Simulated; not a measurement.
# Calculations on BH2ClF2

Part 1: Relaxation

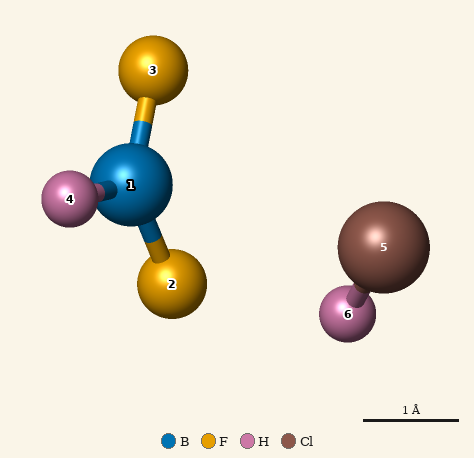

BH$_{2}$ClF$_{2}$, before the relaxation. A ball-and-stick model, seen from a free direction.

The run was meant to prepare an end point of a later path (reaction) calculation, from a guessed geometry; whether the relaxed structure still is that end point isn't judged here.

Level of theory: RKS PBE/def2-SVP.

Input file:
```yaml
crystal:
  periodic: [false, false, false]
  atoms:
    - { symbol: B, position_ang: [0.001213, -0.264838, -0.032135] }
    - { symbol: F, position_ang: [0.028258, -0.410335, 1.289285] }
    - { symbol: F, position_ang: [1.152147, -0.347425, -0.677112] }
    - { symbol: H, position_ang: [-1.043825, -0.137197, -0.624032] }
    - { symbol: Cl, position_ang: [0.022694, 2.635046, 0.952226] }
    - { symbol: H, position_ang: [0.099313, 1.639049, 1.838368] }
basis:
  gaussian: { orbitals: def2-SVP }
hamiltonian:
  xc: pbe
relax:
  f_tol: 0.03
  max_steps: 50
output:
  orbitals: {}
```

Command:
```bash
dft run input.yaml --threads 1 --pin off --max-ram 2048MiB --backend cpu --events-out ev --progress --plain --runs-dir out
```

What does the optimiser find from here?

Answer. After 5 accepted moves (6 points after the start) the energy has fallen by 0.032 eV. The largest force component goes from 0.78 to 0.0074 eV/Å. The line search rejected the trial step at point 1 of the run, counted from 0. The largest move after the best rigid fit is that of H6, 0.16 Å. Largest moves by element: H 0.16 Å, F 0.11 Å, Cl 0.07 Å, B 0.05 Å. Some distances before and after: Cl5–H6 1.335 → 1.298 Å, B1–F2 1.330 → 1.335 Å.

History of the run:

```
step  E − E(0), eV  largest force component, eV/Å      note
   0        0.0000                         0.7786          
   1        0.0026                         0.7716  rejected
   2       -0.0128                         0.6845          
   3       -0.0278                         0.1720          
   4       -0.0306                         0.1192          
   5       -0.0316                         0.0368          
   6       -0.0317                         0.0074
```

Final geometry:

```xyz
6

B     0.0000   -0.3124   -0.0542
F     0.0324   -0.5152    1.2647
F     1.1510   -0.3435   -0.7059
H    -1.0518   -0.1739   -0.6334
Cl    0.0673    2.6819    0.9719
H     0.0608    1.7775    1.9035
```

The end point in the same view:

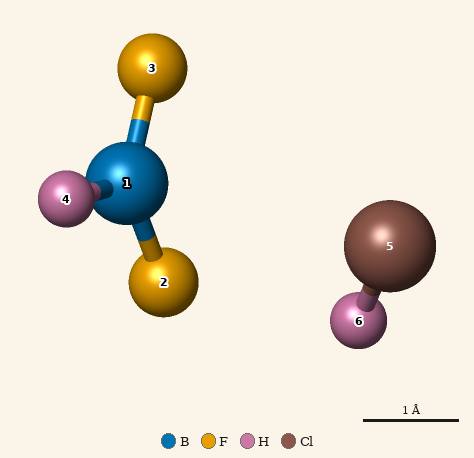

Part 2: Relaxation

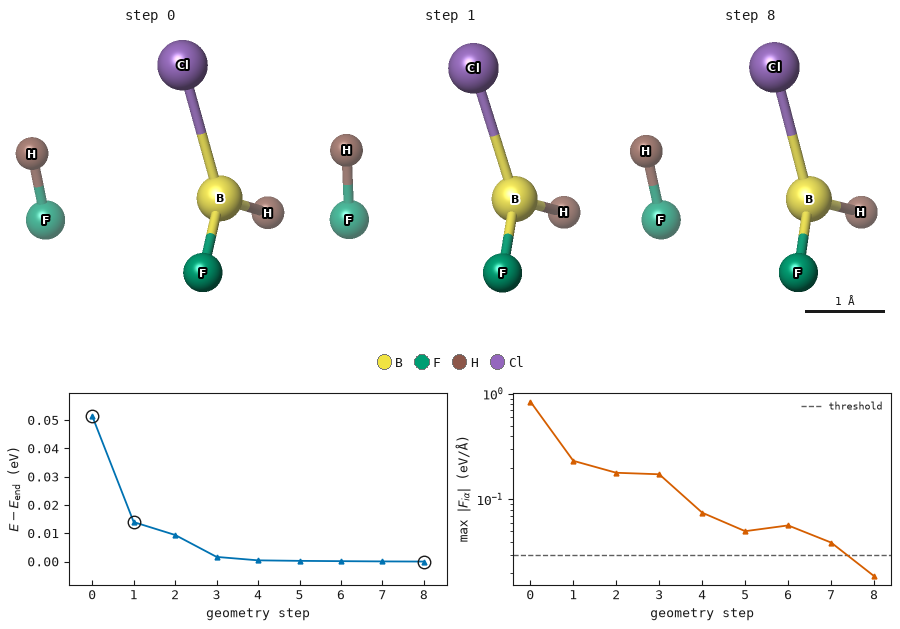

Frames of a relaxation of BH$_{2}$ClF$_{2}$, marked on the history of the run. A ball-and-stick model, seen at a tilt.

The run was meant to prepare an end point of a later path (reaction) calculation, from a guessed geometry; whether the relaxed structure still is that end point isn't judged here.

The calculation used RKS PBE/def2-SVP. Set-up: no spin polarisation; force threshold 0.03 eV/Å; at most 50 steps.

Q: Describe the path.

A: Over 8 geometry steps the energy falls by 0.051 eV. The largest force component goes from 0.84 to 0.019 eV/Å. The largest move after the best rigid fit is that of an F atom, 0.23 Å. Largest moves by element: F 0.23 Å, H 0.20 Å, B 0.15 Å, Cl 0.12 Å. Among the contacts that change: B–F 2.517 → 2.141 Å, B–Cl 1.832 → 1.810 Å, F–H 0.933 → 0.948 Å, B–F 1.315 → 1.324 Å. The run took 16 s on 1 thread of Arm Neoverse V1 (shared host), peak memory 0.13 GiB. From step 0 to 1: an H atom moves most (0.19 Å), energy −0.037 eV. From step 1 to 8: an F atom moves most (0.16 Å), energy −0.014 eV.

Limits of the set-up: the start holds two separate molecules, 2.5 Å apart at their closest, whose relative position is a soft coordinate and is computed without a dispersion correction.

Part 3: Path

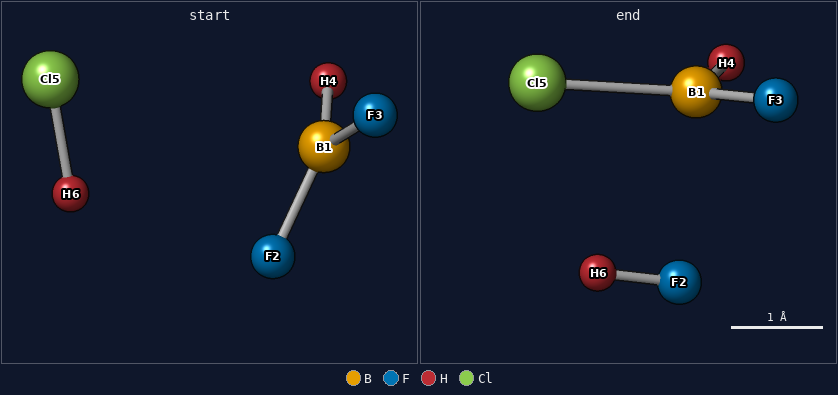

The two relaxed end points of a path for BH2ClF2, made up at the start of BHF2 and HCl. Style: ball-and-stick. Shown at a tilt.

Theory: RKS PBE/def2-SVP.

Set-up: 5 movable images; climbing image; force threshold 0.03 eV/Å; iteration limit 60.

Start:
```xyz
6

B     0.0006   -0.3127   -0.0538
F     0.0328   -0.5149    1.2652
F     1.1517   -0.3435   -0.7053
H    -1.0513   -0.1749   -0.6333
Cl    0.0661    2.6821    0.9708
H     0.0599    1.7782    1.9029
```

End:
```xyz
6

B     0.0106    0.4423   -0.2312
F     0.0055   -0.1350    1.8301
F     1.1558   -0.1256   -0.5747
H    -1.0552   -0.0562   -0.5039
Cl    0.0742    2.1944    0.2184
H     0.0689    0.7945    2.0078
```

What barrier does the band find between them, and by what path?

Answer. The energy climbs by 0.84 eV to image 4 and then falls by 0.20 eV, so the end point sits at +0.64 eV. Breaking: B1–F2 (1.33 → 1.58 at the top → 2.14 Å), Cl5–H6 (1.30 → 1.59 at the top → 2.27 Å). Forming: B1–Cl5 (3.17 → 2.04 at the top → 1.81 Å), F2–H6 (2.38 → 1.16 at the top → 0.95 Å). The band converged in 15 iterations. The largest component of the band force went from 6.1 to 0.0092 eV/Å. The climbing image converged on the top of the path. Its vibrational analysis gives one imaginary mode (623i cm⁻¹), as a transition state must have.

Energies of the converged images:

```
image  path (Å)  E (eV)
    0      0.00   0.000
    1      0.35   0.023
    2      0.70   0.148
    3      1.05   0.517
    4      1.39   0.845
    5      1.75   0.698
    6      2.11   0.641
```

The geometry at the top of the path:

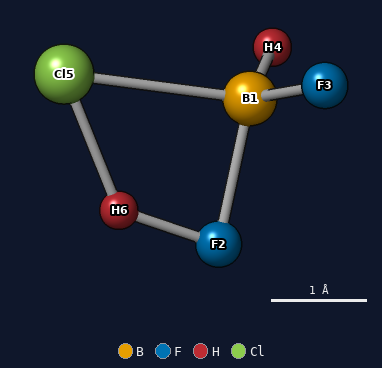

Limits of the set-up: the start holds two separate molecules, 2.4 Å apart at their closest, whose relative position is a soft coordinate and is computed without a dispersion correction.
